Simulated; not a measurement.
## Hf: single-point calculation

The run: single-point calculation of Hf (Fd-3m, 2 atoms in the cell). Method and program: DFT, LDA, all-electron LAPW.

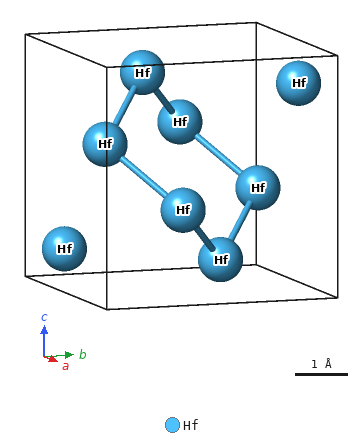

**Figure 1.** The structure as given in the input (ball-and-stick view of the cell 4 times as large as that of the calculation, set on its symmetry axes, seen slightly off an axis). An atom can appear more than once, as a periodic image. Near neighbours in the periodic cell (some may lie outside the picture): Hf has 4 Hf at 2.06 Å.

## The input
```yaml
crystal:
  lattice:
    - [0.0, 2.3843657169, 2.3843657169]
    - [2.3843657169, 0.0, 2.3843657169]
    - [2.3843657169, 2.3843657169, 0.0]
  atoms:
    - { symbol: Hf, position: [-0.125, -0.125, -0.125] }
    - { symbol: Hf, position: [0.125, 0.125, 0.125] }
kpoints:
  mp_gri: { grid: [11, 11, 11] }
  band_path:
    path:
      - [0.0, 0.0, 0.0]
      - [0.5, 0.0, 0.5]
      - [0.625, 0.25, 0.625]
      - [0.375, 0.375, 0.75]
      - [0.0, 0.0, 0.0]
      - [0.5, 0.5, 0.5]
      - [0.5, 0.25, 0.75]
      - [0.5, 0.0, 0.5]
    npoints: 8
scf:
  occupations: { method: fermi_dirac, width: 0.05 }
  max_iter: 60
hamiltonian:
  xc: lda
  pseudopotentials: { kind: all_electron, lapw: { basis_error: 0.001 } }
output:
  forces: true
  stress: true
  eigenvalues: true
  populations: true
```

Run as:
```bash
dft run input.yaml --threads 1 --pin off --max-ram 2048MiB --backend cpu --events-out ev --progress --plain --runs-dir out
```

## The program's output
```
Error: YAML parse error: error: line 10 column 3: unknown field `mp_gri`, expected one of mp_grid, list, band_path, initial_grid, further_shifts
  --> <input>:10:3
   |
 8 |     - { symbol: Hf, position: [0.125, 0.125, 0.125] }
 9 | kpoints:
10 |   mp_gri: { grid: [11, 11, 11] }
   |   ^ unknown field `mp_gri`, expected one of mp_grid, list, band_path, initial_grid, further_shifts
11 |   band_path:
12 |     path:
   |
```

## What the run reported

- outcome: refused by the program
- space group (tolerance 0.01 Å): Fd-3m (227)
- hardware: 1 thread of Arm Neoverse V1, 112 GiB of memory available, shared host

## Diagnosis

This input holds a deliberate fault: a misspelt key (`kpoints.mp_grid`). The program refused the input: “YAML parse error: error: line 10 column 3: unknown field `mp_gri`, expected one of mp_grid, list, band_path, initial_grid, further_shifts --> <input>:10:3 | 8 | - { symbol: Hf, position: [0.125, 0.125, 0.125] } 9 | kpoints: 10 | mp_gri: { grid: [11, 11, 11] } | ^ unknown field `mp_gri`, expected one of mp_grid, list, …”

The run behind this (2 atoms in its input) lasted 0.02 s of wall time on one thread of Arm Neoverse V1. The machine was shared, and the program was a development build.
